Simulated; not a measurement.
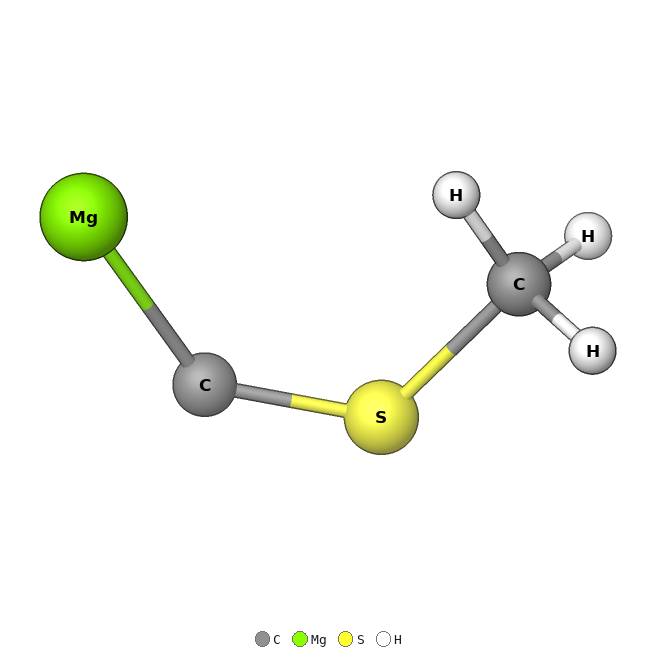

Charge +1, singlet. The geometry was computed by an optimisation with PBE0-D4/def2-TZVP. No frequency run is at hand to confirm it as a minimum. Level of theory: RKS r2SCAN-D4/def2-TZVPP.

Give the dispersion correction at this level.

Answer. −3.6 kJ/mol.

The r2SCAN-D4/def2-TZVPP run behind this (7 atoms in its input) took 6.5 s (wall time) on 2 threads of Arm Neoverse V1. The host was shared with other jobs. The program was a development build.
